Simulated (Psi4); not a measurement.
Run report: LaF$_{3}$ (charge −1), energy and gradient calculation (part 1 of 2)

- system: LaF$_{3}$, charge −1, multiplicity 2
- method: TPSSh/def2-SVPD, UKS, core potentials def2 (Psi4 1.11)

The geometry is that of the parent species in another charge or spin state. The geometry comes from this level: GFN2-xTB.

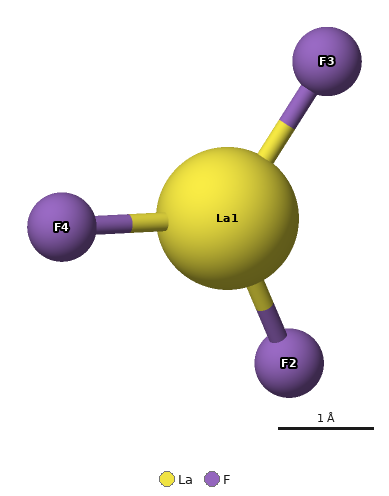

*The input geometry (ball-and-stick view, seen at a tilt; atoms are numbered from 1 in the order of the input). Sticks mark near contacts.*

Bond lengths as drawn: F–La 1.97 Å.

Input file (job.py):
```python
import psi4

psi4.set_memory(1600000000)
psi4.set_num_threads(1)
psi4.core.set_output_file('f3la.out', False)

with open('f3la.xyz') as f:
    atoms = ''.join(f.readlines()[2:])
mol = psi4.geometry('-1 2\n' + atoms + 'symmetry c1\nno_reorient\nno_com')

psi4.set_options({
    'reference': 'uks',
    'puream': True,
    'e_convergence': 1e-09,
    'd_convergence': 1e-08,
    'scf_type': 'pk',
    'dft_radial_points': 99,
    'dft_spherical_points': 590,
    'maxiter': 200,
})

E, wfn = psi4.gradient("tpssh/def2-SVPD", molecule=mol, return_wfn=True)
psi4.oeprop(wfn, "LOWDIN_CHARGES", "MAYER_INDICES", "WIBERG_LOWDIN_INDICES", title="TPSSH")
print('gradient / Eh bohr^-1')
print(E.np.round(6))
print(f'energy = {wfn.energy():.10f} Eh')
for k, v in sorted(psi4.core.scalar_variables().items()):
    print(f'{k:45s} {v:18.10f}')
```

File f3la.xyz:
```
4
F3La
La     0.000600    -0.000530     0.024790
F      1.971280    -0.023140     0.003510
F     -0.965190     1.719700    -0.022890
F     -1.006700    -1.696020    -0.005410
```

Run on 1 thread of Intel Xeon (Sapphire Rapids), 16 GiB of memory available, shared host.

Run as:
```bash
python job.py
```

Log:
```
gradient() will perform analytic gradient computation.

   => Loading Basis Set <=

    Name: DEF2-SVPD
    Role: ORBITAL
    Keyword: BASIS

    !!!  WARNING: ECP capability is in beta. Please check occupations closely.  !!!

         ---------------------------------------------------------
                                   SCF
                              UKS Reference
                        1 Threads,   1525 MiB Core
         ---------------------------------------------------------

  ==> Geometry <==

    Molecular point group: c1
    Full point group: C1

    Geometry (in Angstrom), charge = -1, multiplicity = 2:

       Center              X                  Y                   Z               Mass
    ------------   -----------------  -----------------  -----------------  -----------------
         LA           0.000600000000    -0.000530000000     0.024790000000   138.906356300000
         F            1.971280000000    -0.023140000000     0.003510000000    18.998403162730
         F           -0.965190000000     1.719700000000    -0.022890000000    18.998403162730
         F           -1.006700000000    -1.696020000000    -0.005410000000    18.998403162730

  Running in c1 symmetry.

  Rotational constants: A =      0.15206  B =      0.15194  C =      0.07606 [cm^-1]
  Rotational constants: A =   4558.78208  B =   4554.99762  C =   2280.27865 [MHz]
  Nuclear repulsion =  117.338377584156945

  Charge       = -1
  Multiplicity = 2
  Electrons    = 39
  Nalpha       = 20
  Nbeta        = 19

  ==> Algorithm <==

  SCF Algorithm Type is PK.
  DIIS enabled.
  MOM disabled.
  Fractional occupation disabled.
  Guess Type is SAD.
  Energy threshold   = 1.00e-09
  Density threshold  = 1.00e-08
  Integral threshold = 1.00e-12

  ==> Primary Basis <==

  Basis Set: DEF2-SVPD
    Blend: DEF2-SVPD
    Number of shells: 40
    Number of basis functions: 104
    Number of Cartesian functions: 115
    Spherical Harmonics?: true
    Max angular momentum: 3

  Core potential: DEF2-SVPD
    Number of shells: 4
    Number of ECP primitives: 10
    Number of ECP core electrons: 46
    Max angular momentum: 3

  ==> DFT Potential <==

   => LibXC <=

    Version 7.1.2

   => Composite Functional: TPSSH <=

    TPSSh Hyb-GGA Exchange-Correlation Functional

    Deriv               =              1
    GGA                 =           TRUE
    Meta                =           TRUE

    Exchange Hybrid     =           TRUE
    MP2 Hybrid          =          FALSE

   => Exchange Functionals <=

    0.9000   Tao, Perdew, Staroverov & Scuseria

   => Exact (HF) Exchange <=

    0.1000               HF

   => Correlation Functionals <=

    1.0000   Tao, Perdew, Staroverov & Scuseria

   => LibXC Density Thresholds  <==

    XC_HYB_MGGA_XC_TPSSH:  1.00E-15

   => Molecular Quadrature <=

    Radial Scheme          =       TREUTLER
    Pruning Scheme         =           NONE
    Nuclear Scheme         =       TREUTLER

    Blocking Scheme        =         OCTREE
    BS radius alpha        =              1
    Pruning alpha          =              1
    Radial Points          =             99
    Spherical Points       =            590
    Total Points           =         225174
    Total Blocks           =           1706
    Max Points             =            256
    Max Functions          =            102
    Weights Tolerance      =       1.00E-15

  ==> Integral Setup <==

  Using in-core PK algorithm.
   Calculation information:
      Number of atoms:                   4
      Number of AO shells:              40
      Number of primitives:             65
      Number of atomic orbitals:       115
      Number of basis functions:       104

      Integral cutoff                 1.00e-12
      Number of threads:                 1

  Performing in-core PK
  Using 29817060 doubles for integral storage.
  We computed 308961 shell quartets total.
  Whereas there are 336610 unique shell quartets.

  ==> DiskJK: Disk-Based J/K Matrices <==

    J tasked:                  Yes
    K tasked:                  Yes
    wK tasked:                  No
    Memory [MiB]:              892
    Schwarz Cutoff:          1E-12

  Cached 16.7% of DFT collocation blocks in 0.226 [GiB].

  Minimum eigenvalue in the overlap matrix is 2.1489195986E-03.
  Reciprocal condition number of the overlap matrix is 3.8999147579E-04.
    Using symmetric orthogonalization.

  ==> Pre-Iterations <==

  SCF Guess: Superposition of Atomic Densities via on-the-fly atomic UHF (no occupation information).

   -------------------------
    Irrep   Nso     Nmo
   -------------------------
     A        104     104
   -------------------------
    Total     104     104
   -------------------------

  ==> Iterations <==

                        Total Energy        Delta E     RMS |[F,P]|

   @UKS iter SAD:  -330.39401806993533   -3.30394e+02   0.00000e+00
   @UKS iter   1:  -330.74194000531463   -3.47922e-01   9.47428e-03 ADIIS/DIIS
   @UKS iter   2:  -329.23859238385273    1.50335e+00   2.20442e-02 ADIIS/DIIS
   @UKS iter   3:  -331.09177507471270   -1.85318e+00   1.05407e-03 ADIIS/DIIS
   @UKS iter   4:  -331.09605996604853   -4.28489e-03   4.12235e-04 ADIIS/DIIS
   @UKS iter   5:  -331.09685977992189   -7.99814e-04   1.96825e-04 ADIIS/DIIS
   @UKS iter   6:  -331.09700763222827   -1.47852e-04   4.44878e-05 DIIS
   @UKS iter   7:  -331.09702198555595   -1.43533e-05   7.93456e-06 DIIS
   @UKS iter   8:  -331.09702253336712   -5.47811e-07   4.35151e-06 DIIS
   @UKS iter   9:  -331.09702267118092   -1.37814e-07   5.97093e-07 DIIS
   @UKS iter  10:  -331.09702267634071   -5.15979e-09   1.66080e-07 DIIS
   @UKS iter  11:  -331.09702267652159   -1.80876e-10   1.07362e-07 DIIS
   @UKS iter  12:  -331.09702267656365   -4.20641e-11   4.77556e-08 DIIS
   @UKS iter  13:  -331.09702267657343   -9.77707e-12   8.28170e-09 DIIS
  Energy and wave function converged.

  ==> Post-Iterations <==

   Electrons on quadrature grid:
      Nalpha   =   20.0000167051 ; deviation = 1.671e-05
      Nbeta    =   19.0000167950 ; deviation = 1.679e-05
      Ntotal   =   39.0000335000 ; deviation = 3.350e-05

   @Spin Contamination Metric:   2.786656244E-04
   @S^2 Expected:                7.500000000E-01
   @S^2 Observed:                7.502786656E-01
   @S   Expected:                5.000000000E-01
   @S   Observed:                5.000000000E-01

    Orbital Energies [Eh]
    ---------------------

    Alpha Occupied:

       1A    -24.383060     2A    -24.382774     3A    -24.382582
       4A     -1.280211     5A     -0.941397     6A     -0.940727
       7A     -0.883051     8A     -0.621926     9A     -0.584723
      10A     -0.584617    11A     -0.224541    12A     -0.224302
      13A     -0.210431    14A     -0.209969    15A     -0.209389
      16A     -0.197248    17A     -0.186088    18A     -0.145475
      19A     -0.145359    20A      0.049686

    Alpha Virtual:

      21A      0.093782    22A      0.124047    23A      0.124068
      24A      0.144295    25A      0.165541    26A      0.165706
      27A      0.212602    28A      0.220361    29A      0.220389
      30A      0.226007    31A      0.261898    32A      0.261919
      33A      0.275578    34A      0.275606    35A      0.327456
      36A      0.334536    37A      0.350906    38A      0.351039
      39A      0.372079    40A      0.372598    41A      0.374315
      42A      0.374454    43A      0.384253    44A      0.384286
      45A      0.452502    46A      0.452632    47A      0.579874
      48A      0.579945    49A      0.596196    50A      0.668276
      51A      0.668401    52A      0.706053    53A      0.706288
      54A      0.729911    55A      0.732340    56A      0.753489
      57A      0.784594    58A      0.802241    59A      0.829068
      60A      0.829242    61A      0.870887    62A      0.919279
      63A      0.919457    64A      0.964569    65A      0.964612
      66A      0.999387    67A      0.999459    68A      1.000859
      69A      1.031798    70A      1.031840    71A      1.095265
      72A      1.104720    73A      1.280005    74A      1.281130
      75A      1.306977    76A      1.674380    77A      1.674517
      78A      1.687559    79A      1.687837    80A      1.694225
      81A      1.789184    82A      1.973821    83A      1.973841
      84A      1.996371    85A      2.296103    86A      2.327574
      87A      2.328209    88A      3.501845    89A      3.502195
      90A      3.502303    91A      3.514193    92A      3.515485
      93A      3.515931    94A      3.542650    95A      3.542806
      96A      3.543698    97A      3.572187    98A      3.572517
      99A      3.587300   100A      3.623286   101A      3.623461
     102A      3.747811   103A     12.156377   104A     33.928470

    Beta Occupied:

       1A    -24.383095     2A    -24.382810     3A    -24.382619
       4A     -1.277526     5A     -0.941099     6A     -0.940430
       7A     -0.882772     8A     -0.615265     9A     -0.582600
      10A     -0.582497    11A     -0.224153    12A     -0.223913
      13A     -0.209859    14A     -0.209400    15A     -0.208464
      16A     -0.197060    17A     -0.185930    18A     -0.144865
      19A     -0.144746

    Beta Virtual:
```

The Psi4 run behind this (4 atoms in its input) took 46 s of wall time on one thread of Intel Xeon Platinum 8488C (Sapphire Rapids). The machine was shared with other jobs.
